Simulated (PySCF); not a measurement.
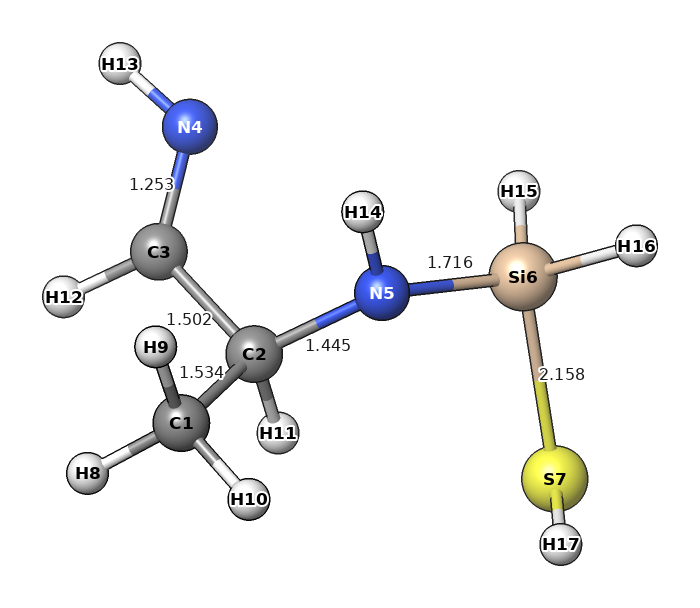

Bond lengths are marked in Å; every bond is drawn as one stick. The computed structure is the end point of a GFN2-xTB optimisation. No frequency run is at hand to confirm it as a minimum.

Question: Assign a bond order to each marked bond.

Answer: C1–C2 single; C2–C3 single; C2–N5 single; C3–N4 double; N5–Si6 single; Si6–S7 single.

Question: Write the SMILES.

Answer: [H]/N=C/[C@H](C)N[SiH2]S

Run time: the TDDFT CAM-B3LYP/def2-SVPD run behind this (17 atoms in its input) needed 2 min of wall time on one thread of Arm Neoverse N1, with a peak memory of 1 GiB. The host was shared with other jobs, which can slow a run.
